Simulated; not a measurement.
# NaSe (Fm-3m): a soft mode frozen in, part 2 of 3

Aim: this structure of NaSe (Fm-3m) is to be tested for unstable modes, and one is followed downhill.

DFT PBEsol, scalar-relativistic, plane waves, PAW; PAW set soft_1.

So far, highest frequency on the path or at a solved wavevector (cm⁻¹): step 2 (phonons on a q mesh) 183. Also lowest frequency on the path (cm⁻¹): step 2 -54.8.

**4. The mode frozen in, largest atomic shift 0.6 Å**

The atoms are moved along the unstable eigenvector, the largest shift by 0.6 Å, with the cell fixed.

input.yaml reads:

```yaml
crystal:
  lattice:
    - [0.0, 2.9350371074, 2.9350371074]
    - [-5.8700742149, 0.0, 0.0]
    - [0.0, -5.8700742149, 5.8700742149]
  atoms:
    - { symbol: Na, position: [0.0, 0.9051808563, 1.0] }
    - { symbol: Na, position: [0.0, 0.0948191437, 0.5] }
    - { symbol: Na, position: [0.5, 0.5948191437, 0.25] }
    - { symbol: Na, position: [0.5, 0.4051808563, 0.75] }
    - { symbol: Se, position: [0.0, 0.3977866415, 0.0], spin: 0.74 }
    - { symbol: Se, position: [0.0, 0.6022133585, 0.5], spin: 0.74 }
    - { symbol: Se, position: [0.5, 0.1022133585, 0.25], spin: 0.74 }
    - { symbol: Se, position: [0.5, -0.1022133585, 0.75], spin: 0.74 }
kpoints:
  mp_grid: { grid: [8, 6, 4] }
hamiltonian:
  xc: pbesol
  pseudopotentials: { kind: paw, paw: { folder: soft_1 }, xc_functional: pbe }
scf:
  occupations: { method: gaussian, width: 0.15 }
output:
  forces: true
  stress: true
  eigenvalues: true
  populations: true
magnetization:
  spin_polarized: true
```

Started as:

```bash
dft run input.yaml --threads 4 --pin off --max-ram 10240MiB --backend cpu --events-out ev --progress --plain --runs-dir out
```

Numbers of over 12 decimals in the logs are rounded to 6 here.

Log:

```text
[...]
Crystal: 8 atoms, lattice volume = 202.270 Å³
Basis set: ecut = 420 eV, 3913 PW (Γ), exchange–correlation on 60×80×120 points (8 copies of the dense FFT grid, shifted against one another)
Bands: 62, of which v1, the nominal top of the filled ones, is band 50 counted from 1 (49 counted from 0)
Symmetry: 8 space group operations
[...]
--- Löwdin populations: 8 sites ---
  site symbol       q [e]    m [muB]
     0     Na      8.3842    -0.0014
     1     Na      8.3842    -0.0014
     2     Na      8.3842    -0.0014
     3     Na      8.3842    -0.0014
     4     Se     16.5688     0.5048
     5     Se     16.5688     0.5048
     6     Se     16.5688     0.5048
     7     Se     16.5688     0.5048
  spilling = 0.001882 (of n_electrons = 100.000000)
[key lines of the parts left out:]
SCF converged after 29 iterations
Magnetization: 2.0258 μB (51.0129 up, 48.9871 down)
Free energy (F): -27603.723935 eV
Fermi energy:    3.867402 eV
P = ⅓ Tr σ = -1.5420 GPa (-15.420 kbar)
```

Wall time 82 s (4 threads of Arm Neoverse V1, shared host); peak memory 1.2 GiB; 5.3 min of CPU time.

This step gave:

* magnetization: 2.026 μB
* absolute magnetization: 2.036 μB
* site moments: 0.009944, 0.009944, 0.009944, 0.009944, 0.3630, 0.3630, 0.3630, 0.3630 μB
* pressure: -1.542 GPa
* energy from the undistorted cell: -45.98 meV/atom

The energy, extrapolated to zero smearing, is -45.98 meV/atom against the undistorted cell.

The run ends at a pressure of -1.54 GPa, with forces up to 0.65 eV/Å.

**5. Energy along the mode, all amplitudes (two of the runs are shown above)**

An imaginary frequency means negative curvature, so the energy should fall and then rise again as anharmonic terms take over.

This step gave:

| Item | Value |
| --- | --- |
| depth at the lowest point sampled | 45.98 meV/atom |
| largest atomic shift at that point | 0.6 Å |

The energy from the parent by largest atomic shift:

| largest atomic shift (Å) | energy from the parent (meV/atom) |
| --- | --- |
| 0.000 | 0 |
| 0.040 | -0.432 |
| 0.080 | -1.73 |
| 0.140 | -5.21 |
| 0.220 | -12.3 |
| 0.320 | -23.5 |
| 0.450 | -37.8 |
| 0.600 | -46.0 |

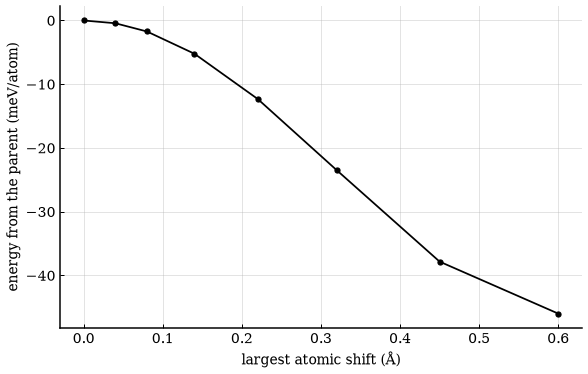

Energy from the parent against largest atomic shift.

Displacement at unit largest shift by atom:

| atom | x (Å) | y (Å) | z (Å) | size |
| --- | --- | --- | --- | --- |
| Na1 | 0.93 | 0.00 | 0.00 | 0.93 |
| Na2 | -0.93 | 0.00 | 0.00 | 0.93 |
| Na3 | -0.93 | 0.00 | 0.00 | 0.93 |
| Na4 | 0.93 | 0.00 | 0.00 | 0.93 |
| Se5 | 1.00 | 0.00 | 0.00 | 1.00 |
| Se6 | -1.00 | 0.00 | 0.00 | 1.00 |
| Se7 | -1.00 | 0.00 | 0.00 | 1.00 |
| Se8 | 1.00 | 0.00 | 0.00 | 1.00 |

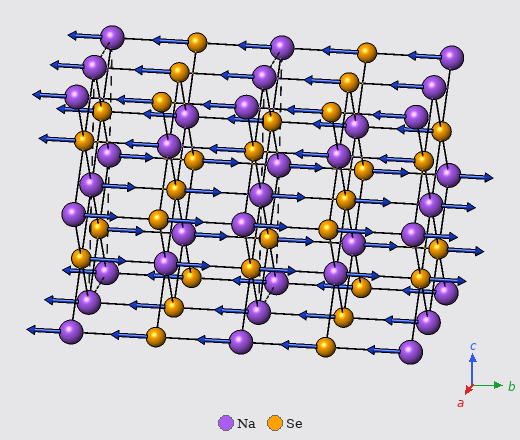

Displacement at unit largest shift as arrows, the longest 1 Å. 2×2×1 cells are drawn. Some periodic images of atoms are drawn too.

The lowest of the steps tried is the last one, at 0.6 Å, 46.0 meV/atom below the parent; the bottom of the well need not coincide with a step.

**6. Relaxation from the frozen mode**

Starting from the lowest point found, all atoms and the cell are let go, so that strain and other modes of the same symmetry can join in.

Changes to input.yaml since step 4:

```diff
@@ -28 +28,6 @@
   spin_polarized: true
+relax:
+  adjacent_minimum: "off"
+  f_tol: 0.002
+  max_steps: 120
+  cell: { stress_tol: 0.03 }
```

Log:

```text
[...]
Crystal: 8 atoms, lattice volume = 202.270 Å³
Basis set: ecut = 420 eV, 3913 PW (Γ), exchange–correlation on 60×80×120 points (8 copies of the dense FFT grid, shifted against one another)
Bands: 62, of which v1, the nominal top of the filled ones, is band 50 counted from 1 (49 counted from 0)
Symmetry: 8 space group operations
[...]
k-points: 60 of 192
[...]
Starting moments: Σ|m| = 2.96 μB on 4 of 8 sites
[...]
SCF iter   1: F=—  HF=-27607.589004 eV  |F-HF|=—  |Δ(HF+E_count)|=         —  Δρ=6.18e-2 (↑6.18e-2 ↓5.24e-2)  dr2=9.14e0  dr2_m=4.16e0  M=0.873 μB ∫|m|=0.895 μB  β_m=0.30  ethr=3.10e-3  ⟨swp⟩=7.0  Hψ=30932  notcnv=0
[...]
SCF iter  29: F=-27603.723935 eV  HF=-27603.723935 eV  |F-HF|=2.80e-10  |Δ(HF+E_count)|=   9.62e-8  Δρ=3.16e-7 (↑3.09e-7 ↓3.16e-7)  dr2=8.18e-10  dr2_m=1.20e-10  M=2.026 μB ∫|m|=2.067 μB  ethr=7.17e-12  ⟨swp⟩=5.8  Hψ=28372  notcnv=0
[...]
SCF 1 converged in 29 iterations: F = -27603.723935 eV  dr2 = 8.18e-10
[...]
relax step   1: F+E_penalty+E_count = -27603.72393495 eV  Δ(F+E_penalty+E_count) = +0.000e0 eV  max|allowed force component| = 4.500e-1 eV/Å  Δτ_max = 0.0000 Å  P = -1.542 GPa  Ω = 202.270 Å³  (29 SCF iters, dr2 threshold 1.00e-7 eV, accepted)
Crystal: 8 atoms, lattice volume = 193.760 Å³
Basis set: ecut = 420 eV, 3773 PW (Γ), exchange–correlation on 60×80×120 points (8 copies of the dense FFT grid, shifted against one another)
[...]
SCF iter  13: F=-27604.245098 eV  HF=-27604.245098 eV  |F-HF|=8.91e-10  |Δ(HF+E_count)|=   1.15e-8  Δρ=6.48e-7 (↑6.48e-7 ↓5.76e-7)  dr2=3.54e-9  dr2_m=9.04e-11  M=-0.000 μB ∫|m|=0.000 μB  ethr=3.45e-11  ⟨swp⟩=1.4  Hψ=18028  notcnv=0
WARN: the starting moments were not kept: the SCF closed with an absolute magnetisation of 3.9e-5 μB, where they sum to 2.96 μB in size (4 sites). That is at most 0.1 of that sum. Measured as dr2_m measures the in/out step, that magnetisation stands 8.7e-11 eV from none, at or under the dr2_threshold of 8.0e-7 eV: it is no larger than a step whose dr2_m would equal this threshold. The system may hold no moment; this  [...]
SCF 2 converged in 13 iterations: F = -27604.245098 eV  dr2 = 3.54e-9
[...]
relax step   2: F+E_penalty+E_count = -27604.24509779 eV  Δ(F+E_penalty+E_count) = -5.212e-1 eV  max|allowed force component| = 2.560e-1 eV/Å  Δτ_max = 0.1975 Å  P = -0.896 GPa  Ω = 193.760 Å³  energy of the carried Pulay correction = +2.912e-4 eV  (13 SCF iters, dr2 threshold 8.00e-7 eV, accepted)
Crystal: 8 atoms, lattice volume = 185.292 Å³
Basis set: ecut = 420 eV, 3621 PW (Γ), exchange–correlation on 60×80×120 points (8 copies of the dense FFT grid, shifted against one another)
[...]
SCF iter  10: F=-27604.523554 eV  HF=-27604.523554 eV  |F-HF|=1.47e-9  |Δ(HF+E_count)|=   3.27e-8  Δρ=1.50e-6 (↑1.50e-6 ↓1.33e-6)  dr2=1.68e-8  dr2_m=6.87e-10  M=0.000 μB ∫|m|=0.000 μB  ethr=1.17e-10  ⟨swp⟩=2.0  Hψ=23912  notcnv=0
the starting moments were not kept: the SCF closed with an absolute magnetisation of 1.9e-4 μB, where they sum to 2.96 μB in size (4 sites). That is at most 0.1 of that sum. Measured as dr2_m measures the in/out step, that magnetisation stands 1.9e-9 eV from none, at or under the dr2_threshold of 8.0e-7 eV: it is no larger than a step whose dr2_m would equal this threshold.
SCF 3 converged in 10 iterations: F = -27604.523554 eV  dr2 = 1.68e-8
relax step   3: F+E_penalty+E_count = -27604.52355433 eV  Δ(F+E_penalty+E_count) = -2.785e-1 eV  max|allowed force component| = 3.335e-1 eV/Å  Δτ_max = 0.1857 Å  P = +1.065 GPa  Ω = 185.292 Å³  energy of the carried Pulay correction = +5.937e-4 eV  (10 SCF iters, dr2 threshold 8.00e-7 eV, accepted)
[...]
relax step   4: F+E_penalty+E_count = -27604.72273949 eV  Δ(F+E_penalty+E_count) = -1.992e-1 eV  max|allowed force component| = 1.819e-1 eV/Å  Δτ_max = 0.0824 Å  P = +0.906 GPa  Ω = 184.556 Å³  energy of the carried Pulay correction = +6.206e-4 eV  (10 SCF iters, dr2 threshold 8.00e-7 eV, accepted)
[...]
relax step   5: F+E_penalty+E_count = -27604.87510823 eV  Δ(F+E_penalty+E_count) = -1.524e-1 eV  max|allowed force component| = 4.893e-2 eV/Å  Δτ_max = 0.0353 Å  P = +0.616 GPa  Ω = 183.678 Å³  energy of the carried Pulay correction = +6.529e-4 eV  (9 SCF iters, dr2 threshold 8.00e-7 eV, accepted)
[...]
relax step   6: F+E_penalty+E_count = -27604.89220593 eV  Δ(F+E_penalty+E_count) = -1.710e-2 eV  max|allowed force component| = 2.776e-2 eV/Å  Δτ_max = 0.0427 Å  P = +0.093 GPa  Ω = 186.399 Å³  energy of the carried Pulay correction = +5.534e-4 eV  (8 SCF iters, dr2 threshold 8.00e-7 eV, accepted)
[...]
relax step   7: F+E_penalty+E_count = -27604.89455604 eV  Δ(F+E_penalty+E_count) = -2.350e-3 eV  max|allowed force component| = 5.547e-3 eV/Å  Δτ_max = 0.0214 Å  P = -0.031 GPa  Ω = 186.939 Å³  energy of the carried Pulay correction = +5.338e-4 eV  (8 SCF iters, dr2 threshold 1.09e-7 eV, accepted)
[...]
relax step   8: F+E_penalty+E_count = -27604.89463760 eV  Δ(F+E_penalty+E_count) = -8.157e-5 eV  max|allowed force component| = 4.092e-3 eV/Å  Δτ_max = 0.0085 Å  P = +0.048 GPa  Ω = 186.403 Å³  energy of the carried Pulay correction = +5.532e-4 eV  (8 SCF iters, dr2 threshold 1.32e-8 eV, accepted)
[...]
relax step   9: F+E_penalty+E_count = -27604.89476214 eV  Δ(F+E_penalty+E_count) = -1.245e-4 eV  max|allowed force component| = 6.559e-4 eV/Å  Δτ_max = 0.0043 Å  P = +0.002 GPa  Ω = 186.693 Å³  energy of the carried Pulay correction = +5.427e-4 eV  (8 SCF iters, dr2 threshold 1.47e-8 eV, accepted)
Basis set: ecut = 420 eV, 3659 PW (Γ), exchange–correlation on 48×80×128 points (8 copies of the dense FFT grid, shifted against one another)
[...]
SCF iter  13: F=-27604.894400 eV  HF=-27604.894400 eV  |F-HF|=3.27e-11  |Δ(HF+E_count)|=   1.20e-9  Δρ=4.18e-8 (↑4.18e-8 ↓4.18e-8)  dr2=6.45e-12  dr2_m=2.97e-19  M=-0.000 μB ∫|m|=0.000 μB  ethr=1.00e-12  ⟨swp⟩=4.0  Hψ=29849  notcnv=0
[...]
SCF 10 converged in 13 iterations: F = -27604.894400 eV  dr2 = 6.45e-12
relax step  10: F+E_penalty+E_count = -27604.89439967 eV  Δ(F+E_penalty+E_count) = +3.625e-4 eV  max|allowed force component| = 6.209e-4 eV/Å  Δτ_max = 0.0000 Å  P = +0.004 GPa  Ω = 186.693 Å³  stress off target by 9.42e-3 GPa  SCF on the basis re-selected at this cell (its energy is not comparable with the rows above)  (13 SCF iters)
basis re-selected at this cell: Δ(F+E_penalty+E_count) = +3.625e-4 eV, ΔP = +0.003 GPa vs the last step (what re-selecting the basis moved, of the pressure what is left beyond the Pulay correction that the steps carried, after the strain that the cell walked since its last selection, with what the two solves' SCF thresholds leave and, on support functions, any second-order correction that the steps lacked; it is no measure of the basis error at this ecutwfc). The dense FFT grid was sized anew with the basis: this SCF ran on 24×40×64 points, the steps before it on 30×40×60, so part of this shift can come from that change (see relax.cell in the input reference). [rest of the remark cut]
SCF converged after 13 iterations
Magnetization: -0.0000 μB (50.0000 up, 50.0000 down)
Absolute magnetization: 0.0000 μB (∫|ρ↑−ρ↓|, with the PAW one-centre terms)
[...]
Per-site moments (μB) at R_I (Å): [(-2.067363648250445e-12, 1.224421), (-2.0676364264850423e-12, 1.224421), (-2.0671501454430174e-12, 1.224421), (-2.0674802292117905e-12, 1.224421), (-6.420470926299973e-11, 1.176200), (-6.420460455214229e-11, 1.176200), (-6.420457802497848e-11, 1.176200), (-6.420409635307987e-11, 1.176200)]
Free energy (F): -27604.894400 eV
[...]
Internal energy: -27604.840488 eV  (E = F + TS)
E sigma→0 (E₀):  -27604.867444 eV
Entropy (-TS):   -0.053911 eV (-6.739 meV/atom)
Fermi energy:    5.619727 eV
[...]
--- Forces (eV/Å), atoms counted from 1 ---
  atom   1  Na     0.00060823    -0.00031010     0.00031010
  atom   2  Na    -0.00060823    -0.00031010     0.00031010
  atom   3  Na    -0.00060823     0.00031010    -0.00031010
  atom   4  Na     0.00060823     0.00031010    -0.00031010
  atom   5  Se    -0.00062085     0.00019449    -0.00019449
  atom   6  Se     0.00062085     0.00019449    -0.00019449
  atom   7  Se     0.00062085    -0.00019449     0.00019449
  atom   8  Se    -0.00062085    -0.00019449     0.00019449
  max |Σ_I F_I| component: 4.23e-18 eV/Å
--- Stress (GPa, compression-positive) ---
        0.005345       0.000000       0.000000
        0.000000       0.003890      -0.005531
        0.000000      -0.005531       0.003890
  P = ⅓ Tr σ = 0.0044 GPa (0.044 kbar)
--- Band table (eV; the first three rows and the last of 120) ---
  k-point 0 ↑: bands = [... 46 lower, 4.3363, 4.4347, 5.5154, 5.6414, 6.5279, 6.6597, 7.6272, 9.4817, ... 8 higher]
  k-point 1 ↑: bands = [... 46 lower, 4.3499, 4.4195, 5.4090, 5.4313, 6.5483, 6.6414, 8.0437, 9.6267, ... 8 higher]
  k-point 2 ↑: bands = [... 46 lower, 4.3839, 4.3839, 5.2756, 5.2756, 6.5959, 6.5959, 8.8617, 8.8617, ... 8 higher]
  k-point 59 ↓: bands = [... 46 lower, 3.5588, 3.5588, 5.0859, 5.0859, 5.0859, 5.0859, 10.3176, 10.3176, ... 8 higher]
--- Relaxed structure (9 steps of the walk, 9 accepted, 1 SCFs on fresh bases) ---
  F+E_penalty+E_count = -27604.89439967 eV   max|allowed force component| = 6.209e-4 eV/Å   (the final SCF, on the basis selected at the relaxed cell)
  cell:  # Å, volume = 186.6928 Å³
    - [0, 2.486307, 2.486307]
    - [-5.890548, 0, 0]
    - [0, -6.373633, 6.373633]
  atoms:
    - { symbol: Na, position: [0.0, 0.899735, 0.969404] }
    - { symbol: Na, position: [0.0, 0.100265, 0.469404] }
    - { symbol: Na, position: [0.5, 0.600265, 0.280596] }
    - { symbol: Na, position: [0.500000, 0.399735, 0.780596] }
    - { symbol: Se, position: [0.0, 0.401305, 0.049304] }
    - { symbol: Se, position: [0.0, 0.598695, 0.549304] }
    - { symbol: Se, position: [0.500000, 0.098695, 0.200696] }
    - { symbol: Se, position: [0.500000, -0.098695, 0.700696] }
--- Löwdin populations: 8 sites ---
  site symbol       q [e]    m [muB]
     0     Na      8.3905    -0.0000
     1     Na      8.3905    -0.0000
     2     Na      8.3905    -0.0000
     3     Na      8.3905    -0.0000
     4     Se     16.5446    -0.0000
     5     Se     16.5446    -0.0000
     6     Se     16.5446    -0.0000
     7     Se     16.5446    -0.0000
  spilling = 0.002597 (of n_electrons = 100.000000)
```

Wall time 6.3 min (4 threads); peak memory 1.3 GiB.

The steps of the relaxation:

| step | energy less that of the first step (eV) | largest force component (eV/Å) | pressure (GPa) | volume (Å³) |
| --- | --- | --- | --- | --- |
| 1 | 0.0000 | 0.4500 | -1.54 | 202.27 |
| 2 | -0.5212 | 0.2560 | -0.90 | 193.76 |
| 3 | -0.7996 | 0.3335 | 1.06 | 185.29 |
| 4 | -0.9988 | 0.1819 | 0.91 | 184.56 |
| 5 | -1.1512 | 0.0489 | 0.62 | 183.68 |
| 6 | -1.1683 | 0.0278 | 0.09 | 186.40 |
| 7 | -1.1706 | 0.0055 | -0.03 | 186.94 |
| 8 | -1.1707 | 0.0041 | 0.05 | 186.40 |
| 9 | -1.1708 | 0.0007 | 0.00 | 186.69 |
| 10* | -1.1705 | 0.0006 | 0.00 | 186.69 |

Relaxation steps marked * repeat the geometry before them on a plane-wave basis chosen anew for their cell, so energy and pressure can jump there.

Forces are held to the 8 operations that the run works with; a distortion that breaks them can't arise in this run.

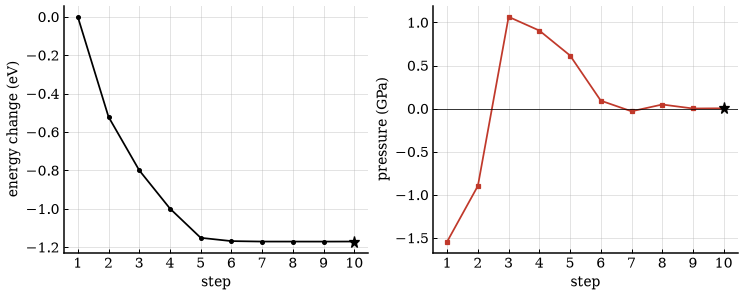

Energy and pressure along the relaxation. Stars mark steps on a basis chosen anew.

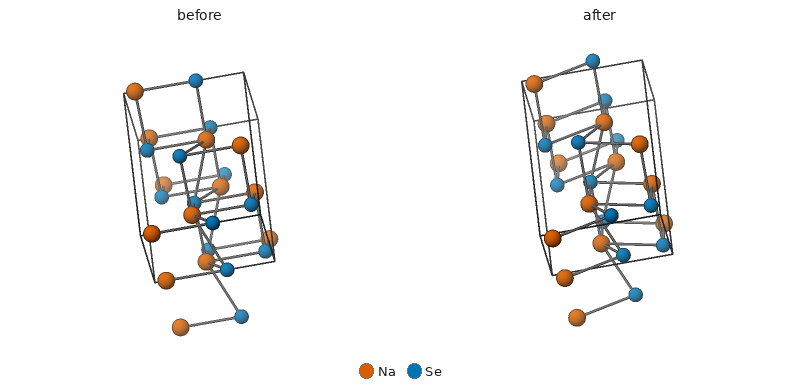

The structure before and after the relaxation, drawn at the same scale.

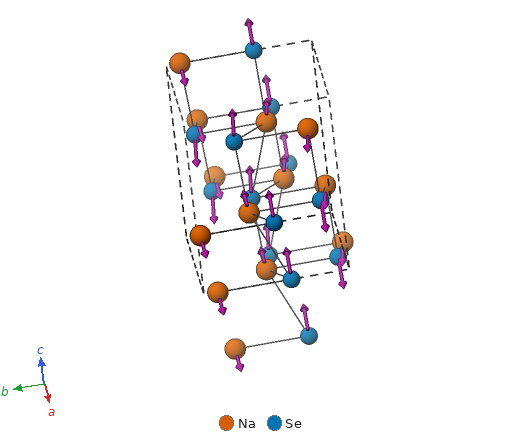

Displacements in the relaxation, exaggerated, measured against the changing cell; the longest in the cell stands for 0.44 Å. 2×1×1 cells are drawn. Some periodic images of atoms are drawn too.

| cell as run | before | after | change |
| --- | --- | --- | --- |
| a (Å) | 4.151 | 3.516 | -15.3 % |
| b (Å) | 5.870 | 5.891 | +0.3 % |
| c (Å) | 8.302 | 9.014 | +8.6 % |
| volume (Å³/atom) | 25.28 | 23.34 | -7.7 % |

The atoms that moved most (Å, as changes of fractional coordinates times the final cell):

| atom | dx | dy | dz | length |
| --- | --- | --- | --- | --- |
| Se5 | -0.021 | -0.314 | 0.314 | 0.445 |
| Se7 | 0.021 | 0.314 | -0.314 | 0.445 |
| Se6 | 0.021 | -0.314 | 0.314 | 0.445 |
| Se8 | -0.021 | 0.314 | -0.314 | 0.445 |
| Na1 | 0.032 | 0.195 | -0.195 | 0.278 |
| Na2 | -0.032 | 0.195 | -0.195 | 0.278 |
| Na3 | -0.032 | -0.195 | 0.195 | 0.278 |
| Na4 | 0.032 | -0.195 | 0.195 | 0.278 |

This step gave:

```
pressure        : 0.004375 GPa
volume per atom : 23.34 Å³
```

The distorted start has space group Pnma; the relaxation ends in Pnma.

**7. The new phase in its own primitive cell**

The relaxed structure is symmetrised, reduced to its primitive cell and relaxed tightly, as its phonons need.

input.yaml reads:

```yaml
crystal:
  lattice:
    - [9.0136785713, 0.0, 0.0]
    - [0.0, 3.5161689808, 0.0]
    - [0.0, 0.0, 5.890548358]
  atoms:
    - { symbol: Na, position: [0.8444044758, 0.75, 0.6497346795] }
    - { symbol: Na, position: [0.3444044758, 0.75, 0.8502653205] }
    - { symbol: Na, position: [0.1555955242, 0.25, 0.3502653205] }
    - { symbol: Na, position: [0.6555955242, 0.25, 0.1497346795] }
    - { symbol: Se, position: [0.9243037429, 0.75, 0.1513050612] }
    - { symbol: Se, position: [0.4243037429, 0.75, 0.3486949388] }
    - { symbol: Se, position: [0.0756962571, 0.25, 0.8486949388] }
    - { symbol: Se, position: [0.5756962571, 0.25, 0.6513050612] }
kpoints:
  mp_grid: { grid: [4, 10, 6] }
hamiltonian:
  xc: pbesol
  pseudopotentials: { kind: paw, paw: { folder: soft_1 }, xc_functional: pbe }
scf:
  occupations: { method: gaussian, width: 0.15 }
output:
  forces: true
  stress: true
  eigenvalues: true
relax:
  adjacent_minimum: "off"
  f_tol: 0.001
  max_steps: 60
  cell: { stress_tol: 0.01 }
```

Log:

```text
[...]
Crystal: 8 atoms, lattice volume = 186.693 Å³
Basis set: ecut = 420 eV, 3659 PW (Γ), exchange–correlation on 128×48×80 points (8 copies of the dense FFT grid, shifted against one another)
Bands: 60, of which v1, the nominal top of the filled ones, is band 50 counted from 1 (49 counted from 0)
Symmetry: 8 space group operations
[...]
k-points: 72 of 240
[...]
- [0.0, 0.0, 5.900528]
  atoms:
    - { symbol: Na, position: [0.844038, 0.75, 0.649570] }
    - { symbol: Na, position: [0.344038, 0.75, 0.850430] }
    - { symbol: Na, position: [0.155962, 0.25, 0.350430] }
    - { symbol: Na, position: [0.655962, 0.25, 0.149570] }
    - { symbol: Se, position: [0.924962, 0.75, 0.152230] }
    - { symbol: Se, position: [0.424962, 0.75, 0.347770] }
    - { symbol: Se, position: [0.075038, 0.25, 0.847770] }
    - { symbol: Se, position: [0.575038, 0.25, 0.652230] }
[key lines of the parts left out:]
SCF converged after 6 iterations
Free energy (F): -27604.916429 eV
Fermi energy:    5.557290 eV
P = ⅓ Tr σ = -0.0004 GPa (-0.004 kbar)
```

Elapsed: 71 s, on 4 threads; peak memory 0.92 GiB; 4.6 min of CPU time.

The steps of the relaxation:

| step | energy less that of the first step (eV) | largest force component (eV/Å) | pressure (GPa) | volume (Å³) |
| --- | --- | --- | --- | --- |
| 1 | 0.0000 | 0.0140 | -0.08 | 186.69 |
| 2 | -0.0006 | 0.0042 | -0.03 | 186.33 |
| 3 | -0.0008 | 0.0015 | 0.01 | 186.11 |
| 4 | -0.0009 | 0.0019 | -0.01 | 186.24 |
| 5 | -0.0009 | 0.0006 | 0.00 | 186.22 |
| 6* | -0.0009 | 0.0006 | 0.00 | 186.22 |

Relaxation steps marked * repeat the geometry before them on a plane-wave basis chosen anew for their cell, so energy and pressure can jump there.

Forces are held to the 8 operations that the run works with; a distortion that breaks them can't arise in this run.

| conventional cell, symmetrised | before | after | change |
| --- | --- | --- | --- |
| a (Å) | 9.014 | 8.961 | -0.6 % |
| b (Å) | 3.516 | 3.522 | +0.2 % |
| c (Å) | 5.891 | 5.901 | +0.2 % |
| volume (Å³/atom) | 23.34 | 23.28 | -0.3 % |

Final coordinates:

```cif
data_structure
_symmetry_space_group_name_H-M 'P 1'
_symmetry_Int_Tables_number 1
_cell_length_a 8.9613
_cell_length_b 3.5219
_cell_length_c 5.9005
_cell_angle_alpha 90.000
_cell_angle_beta 90.000
_cell_angle_gamma 90.000
_cell_volume 186.22
loop_
_atom_site_label
_atom_site_type_symbol
_atom_site_fract_x
_atom_site_fract_y
_atom_site_fract_z
_atom_site_occupancy
Na1 Na 0.84404 0.75000 0.64957 1
Na2 Na 0.34404 0.75000 0.85043 1
Na3 Na 0.15596 0.25000 0.35043 1
Na4 Na 0.65596 0.25000 0.14957 1
Se5 Se 0.92496 0.75000 0.15223 1
Se6 Se 0.42496 0.75000 0.34777 1
Se7 Se 0.07504 0.25000 0.84777 1
Se8 Se 0.57504 0.25000 0.65223 1
```

Numbers from this step:

```yaml
pressure: -4.21e-4 GPa
volume_per_atom: 23.28 Å³
```

The largest force component left is 0.57 meV/Å and the pressure is 0.000 GPa, within the tolerances set. The cell now holds 23.28 Å³/atom.

(Part 2 of 3 ends here.)

[Logs are printed without paths, hosts, clocks, repeated set-up lines and the standing remarks that a program may print on its own settings, such as how far it seeks lower states.]

[Hosts, paths, dates, database ids (printed as entryN), source tags and the programs' standing remarks are cut or masked in the printed files.]
